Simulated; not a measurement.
# Current across vacuum gaps: Li(110) / 3.5 Å vacuum / Li(110) and others

Wanted: the decay constant and apparent barrier from a series of gaps about Li(110) / 3.5 Å vacuum / Li(110).

Main program and level: unnamed code; plane-wave DFT, PBE, PAW files; density and current solved under bias between two reservoirs (Landauer), atoms on ideal sites.

## (1) Starting point

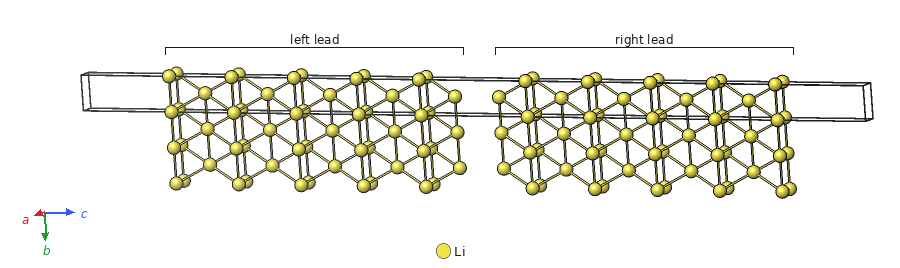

Start, viewed from the side, with the c axis across the page; lithium yellow. 1×3×1 cells are drawn. Some periodic images of atoms are drawn too.

The cell holds 20 atoms: 20 Li. Cell: a = 3.040 Å, b = 3.040 Å, c = 62.175 Å, α = 90.0°, β = 90.0°, γ = 109.5°. It derives from Li. Regions: left lead, 10 atoms (10 Li); right lead, 10 atoms (10 Li). Vacuum lies along c.

## (2) The sweep at 3.5 Å

The density is solved on a 7×7 mesh with one point along the slab's normal, since vacuum closes the cell; the transmission takes a finer 14×14 mesh, because tunnelling weighs small parts of the zone. The current is taken at 300 K, and the energy step of 0.036 eV resolves that Fermi function; the density is filled with the wider smearing of 0.1 eV, which the coarser mesh needs. The outer part of each lead acts as a reservoir.

h

Contents of input.yaml:

```yaml
crystal:
  lattice:
    - [1.755, -2.481944802, 0.0]
    - [1.755, 2.481944802, 0.0]
    - [0.0, 0.0, 62.1750064354]
  atoms:
    - { symbol: Li, position: [0.0, 0.0, 0.1125854327] }
    - { symbol: Li, position: [0.5, 0.5, 0.1525041226] }
    - { symbol: Li, position: [0.0, 0.0, 0.1924228125] }
    - { symbol: Li, position: [0.5, 0.5, 0.2323415024] }
    - { symbol: Li, position: [0.0, 0.0, 0.2722601923] }
    - { symbol: Li, position: [0.5, 0.5, 0.3121788822] }
    - { symbol: Li, position: [0.0, 0.0, 0.3520975721] }
    - { symbol: Li, position: [0.5, 0.5, 0.392016262] }
    - { symbol: Li, position: [0.0, 0.0, 0.4319349519] }
    - { symbol: Li, position: [0.5, 0.5, 0.4718536418] }
    - { symbol: Li, position: [0.5, 0.5, 0.5281463582] }
    - { symbol: Li, position: [0.0, 0.0, 0.5680650481] }
    - { symbol: Li, position: [0.5, 0.5, 0.607983738] }
    - { symbol: Li, position: [0.0, 0.0, 0.6479024279] }
    - { symbol: Li, position: [0.5, 0.5, 0.6878211178] }
    - { symbol: Li, position: [0.0, 0.0, 0.7277398077] }
    - { symbol: Li, position: [0.5, 0.5, 0.7676584976] }
    - { symbol: Li, position: [0.0, 0.0, 0.8075771875] }
    - { symbol: Li, position: [0.5, 0.5, 0.8474958774] }
    - { symbol: Li, position: [0.0, 0.0, 0.8874145673] }
kpoints:
  mp_grid: { grid: [7, 7, 1] }
hamiltonian:
  xc: pbe
scf:
  occupations: { method: fermi_dirac, width: 0.1 }
  max_iter: 80
output:
  current_voltage:
    leads: [[4, 6], [14, 16]]
    bias: [0.25, 0.5, 1.0]
    kmesh: [14, 14]
    de: 0.036
    electrode_ends: [9, 10]
  write_potential: true
  write_density: true
  volumetric_format: npy
  elf: true
```

On the command line:

```bash
$ dft run input.yaml --threads 8 --pin off --max-ram 14336MiB --backend cpu --events-out ev --progress --plain --runs-dir out
```

Numbers of over 12 decimals in the logs are rounded to 6 here.

Log:

```text
Engine: dft, aarch64-unknown-linux-gnu
Pseudopotentials: kind: paw
Pseudopotential: Li, paw, valence charge 3, recommended cutoff 420 eV (normal), Li.paw
Functional definition: PBE
  parameter kappa = 0.804
  parameter beta = 0.066725
  exchange = pbe_x(kappa = kappa, mu = beta*pi^2/3)
  correlation = pbe_c(beta = beta)
Crystal: 20 atoms, lattice volume = 541.645 Å³
Basis set: ecut = 420 eV, 10479 PW (Γ)
Bands: 50, of which v1, the nominal top of the filled ones, is band 30 counted from 1 (29 counted from 0)
Symmetry: 8 space group operations
Space group: Cmmm (ITA 65), of the structure as read, at distance tolerance 8.2e-5 Å
k-points: 16 of 49
Non-local potential: Li, projectors of the file, l = 0: 3, l = 1: 2, l = 2: 1
PAW form: soft (Blöchl's): semilocal exchange-correlation on the pseudo side does not see the compensation charge
PAW one-centre angular grid: Li, 110 points (default); XC on 64 Gauss nodes
Initial density: superposition of atomic densities (neutral atoms: chi_scale 0, normalization atom), corrected by the library's trained network
Initial wavefunctions: pseudopotential atomic-orbital guess
Functional: x = pbe(κ = 0.804, μ = 0.219515), c = pbe(β = 0.066725)
SCF iter   1: F=—  HF=-4093.167833 eV  |F-HF|=—  |Δ(HF+E_count)|=         —  Δρ=1.04e-3  dr2=2.32e0  ethr=1.77e-3  ⟨swp⟩=13.2  Hψ=5354  notcnv=0  defer=17
preconditioner: auto → LDOS  [metal: Δε(μ)=0.010 eV  Ē_g=3.742 eV  σ=0.100 eV  W_gap=0.02  n_scr=36 (ndim 8)  ℏωp=7.1 eV  f_vac=0.158  D(μ)=9.70/eV (n_scr^D=34)  β→1.0]
SCF iter   2: F=—  HF=-4093.156024 eV  |F-HF|=—  |Δ(HF+E_count)|=   1.18e-2  Δρ=2.34e-4  dr2=4.54e-3  ethr=1.77e-3  ⟨swp⟩=1.6  Hψ=948  notcnv=0  defer=16
SCF iter   3: F=—  HF=-4093.155873 eV  |F-HF|=—  |Δ(HF+E_count)|=   1.51e-4  Δρ=6.28e-5  dr2=7.51e-5  ethr=7.56e-6  ⟨swp⟩=1.6  Hψ=802  notcnv=0  defer=21
SCF iter   4: F=—  HF=-4093.155899 eV  |F-HF|=—  |Δ(HF+E_count)|=   2.60e-5  Δρ=1.25e-5  dr2=3.55e-6  ethr=1.25e-7  ⟨swp⟩=1.9  Hψ=890  notcnv=0  defer=21
SCF iter   5: F=—  HF=-4093.155900 eV  |F-HF|=—  |Δ(HF+E_count)|=   6.05e-7  Δρ=2.56e-6  dr2=1.61e-7  ethr=5.91e-9  ⟨swp⟩=1.9  Hψ=863  notcnv=0  defer=21
SCF iter   6: F=-4093.155900 eV  HF=-4093.155900 eV  |F-HF|=6.39e-9  |Δ(HF+E_count)|=   2.91e-8  Δρ=6.23e-7  dr2=9.54e-9  ethr=1.67e-10  ⟨swp⟩=18.5  Hψ=2939  notcnv=0
SCF 1 converged in 6 iterations: F = -4093.155900 eV  dr2 = 9.54e-9
  greatest PAW one-centre occupation: 1.000 electrons in one spin orbital (limit 2), on the Li atom at site 19 (counted from 0), in its partial waves of l = 0
bias +0 V, iteration  1: dr2 3.17e-3 eV, mean Fermi level 0.0626 eV
bias +0 V, iteration  2: dr2 7.36e-6 eV, mean Fermi level 0.0645 eV
bias +0 V, iteration  3: dr2 8.82e-7 eV, mean Fermi level 0.0647 eV
bias +0 V, iteration  4: dr2 1.58e-7 eV, mean Fermi level 0.0649 eV
bias +0 V, iteration  5: dr2 7.90e-9 eV, mean Fermi level 0.0650 eV
bias +0.25 V, iteration  1: dr2 1.01e1 eV, mean Fermi level 0.0614 eV
bias +0.25 V, iteration  2: dr2 1.22e-2 eV, mean Fermi level 0.0632 eV
bias +0.25 V, iteration  3: dr2 2.24e-4 eV, mean Fermi level 0.0648 eV
bias +0.25 V, iteration  4: dr2 1.82e-6 eV, mean Fermi level 0.0648 eV
bias +0.25 V, iteration  5: dr2 1.48e-7 eV, mean Fermi level 0.0649 eV
bias +0.25 V, iteration  6: dr2 4.07e-9 eV, mean Fermi level 0.0649 eV
bias +0.5 V, iteration  1: dr2 1.76e-3 eV, mean Fermi level 0.0636 eV
bias +0.5 V, iteration  2: dr2 9.32e-5 eV, mean Fermi level 0.0634 eV
bias +0.5 V, iteration  3: dr2 7.29e-7 eV, mean Fermi level 0.0634 eV
bias +0.5 V, iteration  4: dr2 5.16e-8 eV, mean Fermi level 0.0634 eV
bias +1 V, iteration  1: dr2 7.31e-2 eV, mean Fermi level 0.0562 eV
bias +1 V, iteration  2: dr2 3.05e-3 eV, mean Fermi level 0.0556 eV
bias +1 V, iteration  3: dr2 2.21e-4 eV, mean Fermi level 0.0555 eV
bias +1 V, iteration  4: dr2 3.45e-5 eV, mean Fermi level 0.0556 eV
bias +1 V, iteration  5: dr2 1.70e-5 eV, mean Fermi level 0.0557 eV
bias +1 V, iteration  6: dr2 2.72e-6 eV, mean Fermi level 0.0557 eV
bias +1 V, iteration  7: dr2 2.44e-8 eV, mean Fermi level 0.0557 eV
transmission: 190 of 1824 steps passed
transmission: 366 of 1824 steps passed
[...]
transmission: 1824 of 1824 steps passed
WARN: The output density's exchange-correlation potential varies sharply where the density is thin. Do not read a vacuum level from v_tot or v_xc, or from such a field of the output density. On a cell that repeats whose density bears no net charge and no dipole along the vacuum's axis use v_es (v_loc + v_h of the components); under efield.dipole_correction with no amplitude use v_es + v_field, which holds any externa [...]
SCF converged after 6 iterations
Free energy (F): -4093.155900 eV
Harris-Foulkes:  -4093.155900 eV  (|F-HF|=6.39e-9)
Internal energy: -4092.838921 eV  (E = F + TS)
E sigma→0 (E₀):  -4092.997410 eV
Entropy (-TS):   -0.316978 eV (-15.849 meV/atom)
Fermi energy:    0.064762 eV
--- Per-component energies (eV) ---
  E_band       = -1890.454734
  E_kinetic    = 418.409413
  E_local      = -15015.242164  (includes V_loc(G=0)·N_el)
  E_nonlocal   = -665.552509
  E_hartree    = 6939.837949
  E_xc         = -198.232453
  E_vxc        = -255.071520  (∫ρ·V_xc dr)
  E_paw        = -420.006689  (= ΣΔE_a)
  E_vpaw       = -252.677798  (= ΣTr[D̂ρ^β])
  E_aug_tail   = 0.000250  (compensation charges beyond the density's cutoff)
  E_ewald      = 4847.947284
  E_smearing   = -0.316978  (= −TS)
  E_closure    = -0.000000  (closes the sum)
  Σ components = -4093.155900   (vs F -4093.155900, Δ=0.00e0)
--- Band table (eV; the first three rows and the last of 16) ---
  k-point 0: bands = [... 26 lower, -2.8616, -2.7733, -2.5221, -2.3950, -2.1072, -1.9354, -1.6189, -1.3944, ... 16 higher]
  k-point 1: bands = [... 26 lower, -2.5756, -2.4888, -2.2346, -2.1094, -1.8172, -1.6474, -1.3241, -1.1016, ... 16 higher]
  k-point 2: bands = [... 26 lower, -1.7281, -1.6461, -1.3903, -1.2718, -0.9753, -0.8145, -0.4818, -0.2710, ... 16 higher]
  k-point 15: bands = [... 26 lower, 0.4607, 0.5419, 0.8529, 0.9677, 1.3324, 1.4840, 1.8978, 2.0903, ... 16 higher]
--- Current–voltage curve ---
  leads      : [4, 6] from 7.00 to 29.34 and [14, 16] from 32.84 to 55.18 Å, reservoirs outside 21.21 and 40.96
  electrodes : end at 29.34 and 32.84 Å
  density    : 89 bands, filled at a thermal energy of 1.000e-1 eV; current at 300 K
  bias (V)   current (A)   every other point   every other energy   edges, levels   drop (V)   electrons moved   misfit (meV)   iterations
        +0      0.0000e0            0.0000e0             0.0000e0        0.0000e0     +0.000            0.00e0            7.9   5
     +0.25     1.2271e-5           1.2086e-5            1.2270e-5       4.9581e-9     +0.098           2.11e-3           38.6   6
      +0.5     2.4070e-5           2.3966e-5            2.4072e-5       2.3693e-9     +0.200           4.18e-3           72.8   4
        +1     4.5337e-5           4.6243e-5            4.5344e-5       8.5805e-9     +0.416           7.15e-3          156.6   7
  At 0 V the conductance is 4.9658e-5 S, 5.7002e14 S/m².
```

The job ended after 2.6 min (8 threads of Arm Neoverse V2, shared host; peak memory 2.9 GiB; 17 min of CPU time).

In the SCF lines HF is the Harris–Foulkes energy and dr2 the Hartree energy of the density residual, in eV; the loop may stop once dr2 is under the threshold and the program's other checks hold. Hψ counts applications of the Hamiltonian.

Numbers from this step:

- free energy: -4093.1559 eV
- energy at zero smearing: -4092.9974 eV
- Fermi energy: 0.06476 eV
- conductance at 0 V: 5.70e14 S/m²
- conductance at 0 V per cell: 0.6409 G₀
- current at 0.25 V: 1.23e-5 A
- voltage drop at 0.25 V: 0.09822 V
- current at 0.5 V: 2.41e-5 A
- voltage drop at 0.5 V: 0.2003 V
- current at 1 V: 4.53e-5 A
- voltage drop at 1 V: 0.4161 V
- cell area: 8.712 Å²
- I/V at the lowest positive bias, per cell: 0.6335 G₀

Cell area 8.712 Å². Table of current through one cell, I by bias:

| bias (V) | current through one cell, I (μA) |
| --- | --- |
| 0.000 | 0 |
| 0.250 | 12.3 |
| 0.500 | 24.1 |
| 1.000 | 45.3 |

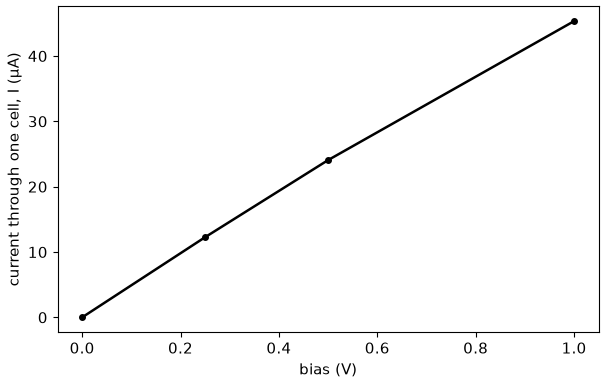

Current through one cell, I against bias.

Curves for up to five of the biases; the window between the two Fermi levels is ±V/2. Table of transmission per spin, zone mean by energy, zero at the mean Fermi level; read off at these points:

| energy (eV) | 0 V | 0.25 V | 0.5 V | 1 V |
| --- | --- | --- | --- | --- |
| -0.75 | - | - | - | 0.435 |
| -0.50 | - | - | 0.509 | 0.502 |
| -0.25 | 0.571 | 0.567 | 0.535 | 0.554 |
| 0.00 | 0.649 | 0.634 | 0.626 | 0.612 |
| 0.25 | 0.678 | 0.654 | 0.662 | 0.632 |
| 0.50 | - | - | 0.649 | 0.595 |
| 0.75 | - | - | - | 0.552 |

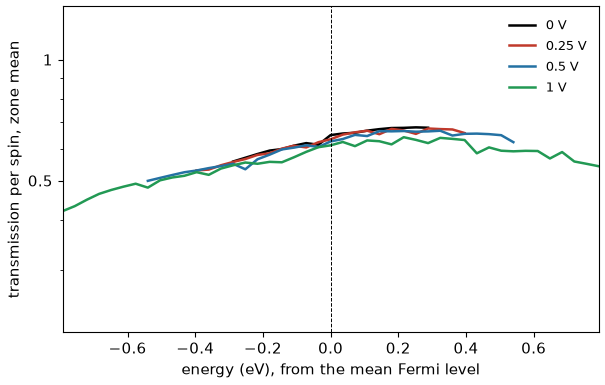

Transmission per spin, zone mean against energy.

Open channels of the leads at 0 V, zone mean against energy, zero at the Fermi level:

| energy (eV) | channels left | channels right |
| --- | --- | --- |
| -0.288 | 0.770 | 0.770 |
| -0.252 | 0.801 | 0.801 |
| -0.216 | 0.821 | 0.821 |
| -0.180 | 0.821 | 0.821 |
| -0.144 | 0.821 | 0.821 |
| -0.108 | 0.821 | 0.821 |
| -0.072 | 0.821 | 0.821 |
| -0.036 | 0.852 | 0.852 |
| 0.000 | 0.883 | 0.883 |
| 0.036 | 0.883 | 0.883 |
| 0.072 | 0.883 | 0.883 |
| 0.108 | 0.883 | 0.883 |
| 0.144 | 0.883 | 0.883 |
| 0.180 | 0.903 | 0.903 |
| 0.216 | 0.903 | 0.903 |
| 0.252 | 0.903 | 0.903 |
| 0.288 | 0.883 | 0.883 |

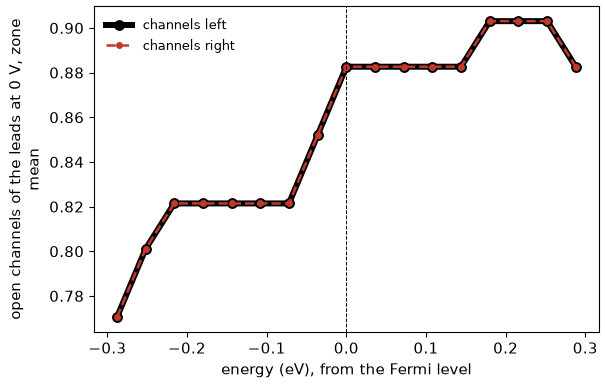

Open channels of the leads at 0 V, zone mean against energy.

Table of Hartree potential energy less that at 0 V, planar mean by z:

```
z (Å)  0.25 V (eV)  0.5 V (eV)  1 V (eV)
    0       2.4e-4     0.00104   0.00206
    5        0.117       0.236     0.475
   10        0.120       0.239     0.478
   15       0.0796       0.162     0.334
   20       0.0521       0.106     0.221
   25       0.0573       0.113     0.220
   30       0.0434      0.0883     0.166
   35      -0.0527      -0.100    -0.157
   40      -0.0532      -0.112    -0.232
   45      -0.0690      -0.140    -0.300
   50       -0.108      -0.219    -0.450
   55       -0.125      -0.249    -0.504
   60      -0.0534      -0.107    -0.217
```

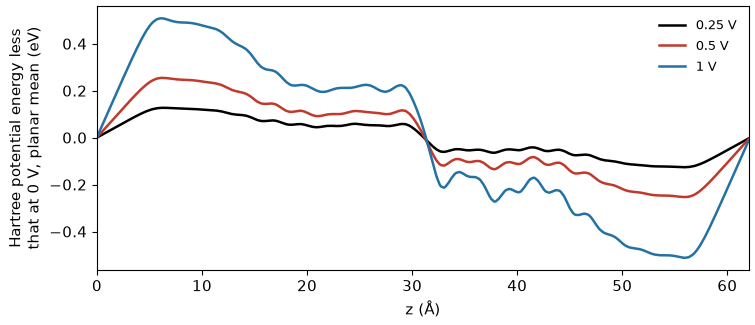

Hartree potential energy less that at 0 V, planar mean against z.

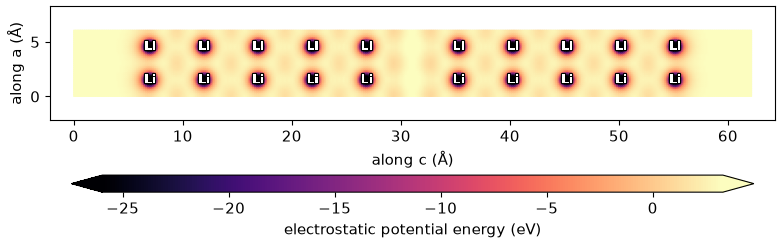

Electrostatic potential energy in the ca plane at fractional y = 0.000, with atoms of Li within 0.2 Å of it. With pseudopotentials it is smooth inside the atoms' cores, unlike the true potential. The map starts off the cell's origin, so that atoms lie inside it.

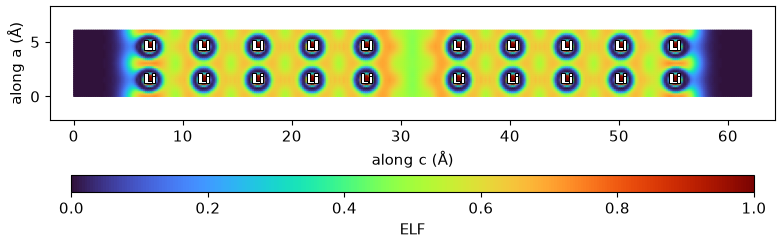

ELF in the ca plane at fractional y = 0.000, with atoms of Li within 0.2 Å of it. It is the smooth field of the valence electrons, not physical close to the nuclei. The map starts off the cell's origin, so that atoms lie inside it.

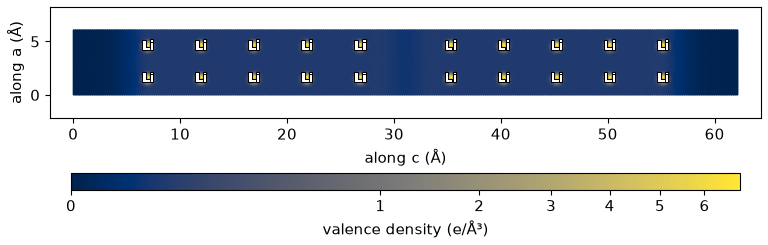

Valence density in the ca plane at fractional y = 0.000, with atoms of Li within 0.2 Å of it. It is the smooth field of the valence electrons, not physical close to the nuclei. The map starts off the cell's origin, so that atoms lie inside it. The colour scale is stretched toward low values.

I/V at 0.25 V is 0.6335 G0 per cell.

By hand: at 1 V the transmission averages 0.586 per spin between −V/2 and V/2, so I ≈ G0 T V = 7.748×10⁻⁵ S × 0.586 × 1 V = 4.5e-5 A, against 4.5e-5 A from the program's sum.

## (3) The sweep at 4.5 Å, gap width 4.5 A, plane to plane

The electrodes are moved to 4.5 Å; the physical settings stay.

 

The cell differs from the one that the last finished run ended in (c 62.175 → 63.175 Å).

Contents of input.yaml:

```yaml
crystal:
  lattice:
    - [1.755, -2.481944802, 0.0]
    - [1.755, 2.481944802, 0.0]
    - [0.0, 0.0, 63.1750064354]
  atoms:
    - { symbol: Li, position: [0.0, 0.0, 0.1108033128] }
    - { symbol: Li, position: [0.5, 0.5, 0.150090128] }
    - { symbol: Li, position: [0.0, 0.0, 0.1893769432] }
    - { symbol: Li, position: [0.5, 0.5, 0.2286637584] }
    - { symbol: Li, position: [0.0, 0.0, 0.2679505735] }
    - { symbol: Li, position: [0.5, 0.5, 0.3072373887] }
    - { symbol: Li, position: [0.0, 0.0, 0.3465242039] }
    - { symbol: Li, position: [0.5, 0.5, 0.3858110191] }
    - { symbol: Li, position: [0.0, 0.0, 0.4250978343] }
    - { symbol: Li, position: [0.5, 0.5, 0.4643846495] }
    - { symbol: Li, position: [0.5, 0.5, 0.5356153505] }
    - { symbol: Li, position: [0.0, 0.0, 0.5749021657] }
    - { symbol: Li, position: [0.5, 0.5, 0.6141889809] }
    - { symbol: Li, position: [0.0, 0.0, 0.6534757961] }
    - { symbol: Li, position: [0.5, 0.5, 0.6927626113] }
    - { symbol: Li, position: [0.0, 0.0, 0.7320494265] }
    - { symbol: Li, position: [0.5, 0.5, 0.7713362416] }
    - { symbol: Li, position: [0.0, 0.0, 0.8106230568] }
    - { symbol: Li, position: [0.5, 0.5, 0.849909872] }
    - { symbol: Li, position: [0.0, 0.0, 0.8891966872] }
kpoints:
  mp_grid: { grid: [7, 7, 1] }
hamiltonian:
  xc: pbe
scf:
  occupations: { method: fermi_dirac, width: 0.1 }
  max_iter: 80
output:
  current_voltage:
    leads: [[4, 6], [14, 16]]
    bias: [0.25, 0.5, 1.0]
    kmesh: [14, 14]
    de: 0.036
    electrode_ends: [9, 10]
  write_potential: true
  write_density: true
  volumetric_format: npy
```

Log:

```text
[...]
Crystal: 20 atoms, lattice volume = 550.357 Å³
Basis set: ecut = 420 eV, 10659 PW (Γ)
Bands: 50, of which v1, the nominal top of the filled ones, is band 30 counted from 1 (29 counted from 0)
Symmetry: 8 space group operations
[...]
k-points: 16 of 49
[...]
--- Current–voltage curve ---
[...]
electrodes : end at 29.34 and 33.84 Å
  density    : 90 bands, filled at a thermal energy of 1.000e-1 eV; current at 300 K
[...]
+0.25     6.4992e-6           6.4800e-6            6.4994e-6      3.0669e-10     +0.178           3.19e-3           19.3   6
      +0.5     1.2592e-5           1.2668e-5            1.2592e-5      3.0159e-10     +0.362           6.10e-3           30.3   5
[...]
At 0 V the conductance is 2.6213e-5 S, 3.0090e14 S/m².
[key lines of the parts left out:]
SCF converged after 6 iterations
Free energy (F): -4092.978100 eV
Fermi energy:    0.024369 eV
```

Wall time 2.7 min (8 threads); peak memory 2.8 GiB; 18 min of CPU time.

This step gave:

```yaml
free_energy: -4092.9781 eV
energy_at_zero_smearing: -4092.8176 eV
fermi_energy: 0.02437 eV
conductance_at_0_v: 3.01e14 S/m²
conductance_at_0_v_per_cell: 0.3383 G₀
current_at_0p25_v: 6.50e-6 A
voltage_drop_at_0p25_v: 0.1785 V
current_at_0p5_v: 1.26e-5 A
voltage_drop_at_0p5_v: 0.3622 V
current_at_1_v: 2.24e-5 A
voltage_drop_at_1_v: 0.7466 V
i_v_at_the_lowest_positive_bias_per_cell: 0.3355 G₀
```

Cell area 8.712 Å². Table of current through one cell, I by bias:

```
bias (V)  current through one cell, I (μA)
   0.000                                 0
   0.250                              6.50
   0.500                              12.6
   1.000                              22.4
```

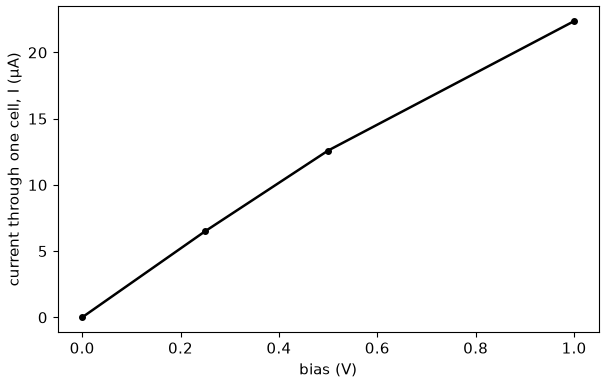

Current through one cell, I against bias.

I/V at 0.25 V is 0.3355 G0 per cell, against 0.6335 at 3.5 Å.

(Continued in part 2 of 2.)

[Logs are printed without paths, hosts, clocks, repeated set-up lines and the standing remarks that a program may print on its own settings, such as how far it seeks lower states.]

[Hosts, paths, dates, database ids (printed as entryN), source tags and the programs' standing remarks are cut or masked in the printed files.]
